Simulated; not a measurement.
**C2H5NO2Si (SMILES CO[SiH]1OC1=N): density, localisation and related maps**

```yaml
atoms:
  - { symbol: C, position_ang: [-0.1732, -1.8479, -0.4818] }
  - { symbol: O, position_ang: [0.2800, -0.7658, -1.2714] }
  - { symbol: Si, position_ang: [0.4206, 0.7935, -0.8323] }
  - { symbol: O, position_ang: [-0.8586, 1.5353, 0.0211] }
  - { symbol: C, position_ang: [0.2582, 1.3845, 0.8612] }
  - { symbol: N, position_ang: [0.4279, 1.6682, 2.0644] }
  - { symbol: H, position_ang: [0.2632, -2.7745, -0.8802] }
  - { symbol: H, position_ang: [-1.2706, -1.9251, -0.5265] }
  - { symbol: H, position_ang: [0.1301, -1.7360, 0.5725] }
  - { symbol: H, position_ang: [1.0091, 1.5178, -1.9654] }
  - { symbol: H, position_ang: [-0.4214, 2.0930, 2.4591] }
```

Theory: RKS CAM-B3LYP-D4/def2-SVP.

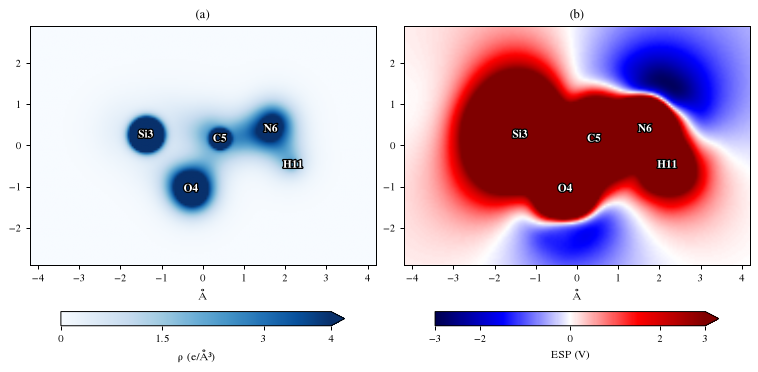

Figure 1. (a) total electron density; (b) electrostatic potential on the plane of atoms O4, C5 and N6.

What does the map show?

Answer.
- Atoms in the plane: Si, O, C, N and H.
- C–N (1.25 Å): ρ is about 2.9 e/Å³ halfway.
- C–O (1.41 Å): the density is about 2.1 e/Å³ at the midpoint, with its minimum of 1.8 e/Å³ about 0.5 Å from C.
- C–Si (1.80 Å): ρ at the midpoint is about 0.92 e/Å³.
- N–H (1.03 Å): the density is about 2.7 e/Å³ at the midpoint.
- Si–O (1.71 Å): the density is about 0.98 e/Å³ at the midpoint.
- In this plane, outside the dense part of the molecule, the potential is most negative (−2.9 V) near N6.

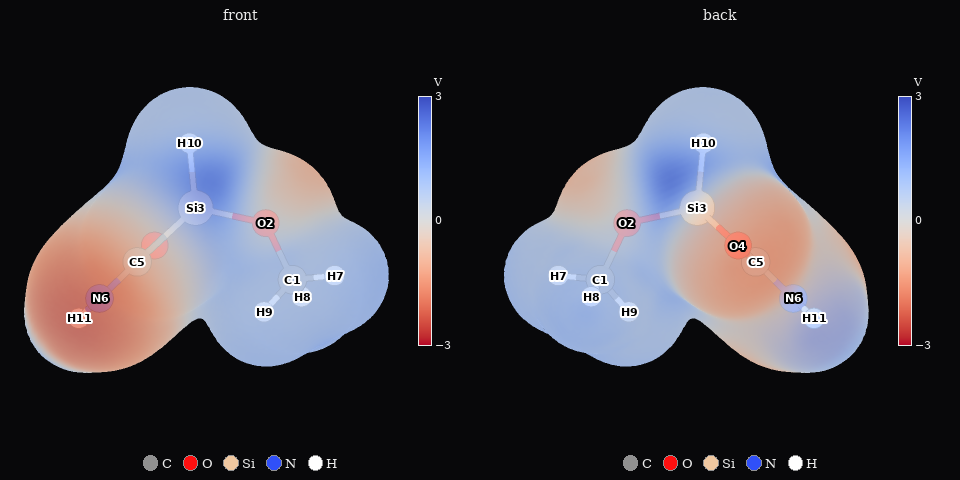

Figure 2. The electrostatic potential painted on the density surface at 0.002 e/bohr³, seen from the front and from behind; the colour scale runs from red (negative) to blue (positive).

Where is the surface potential most negative and most positive?

Answer. The most negative region (about −2.0 V) lies over N6, the most positive (about +2.0 V) over Si3. N6 is a likely acceptor of a hydrogen bond.

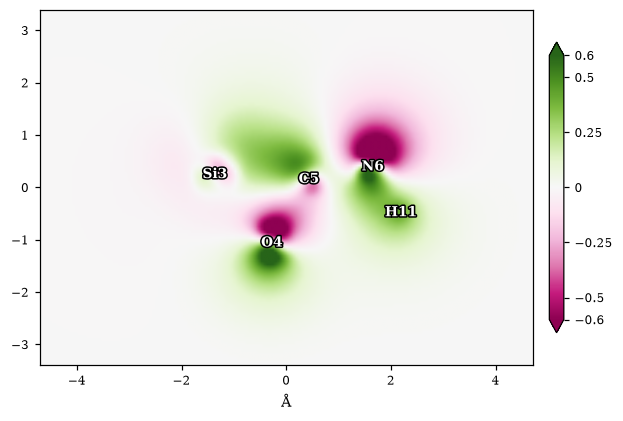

Figure 3. The HOMO on the plane of atoms O4, Si3 and C5 (values in Å⁻³ᐟ²; the overall sign is arbitrary).

Describe this orbital and give its energy.

Answer. Its weight (Hirshfeld) is mainly on N6 (about 40 %), O4 (about 20 %), C5 (about 20 %) and Si3 (about 10 %). Its energy is −8.55 eV.

The CAM-B3LYP-D4/def2-SVP relaxation behind this (11 atoms in its input) needed 62 s of wall time on 2 threads of AMD EPYC 9R14 (Zen 4), with a peak memory of 0.32 GiB. The command was `dft run input.yaml --threads 2 --pin off --max-ram 3072MiB --backend cpu --events-out ev --progress --plain --runs-dir out`. The host was shared, and the program was a development build.
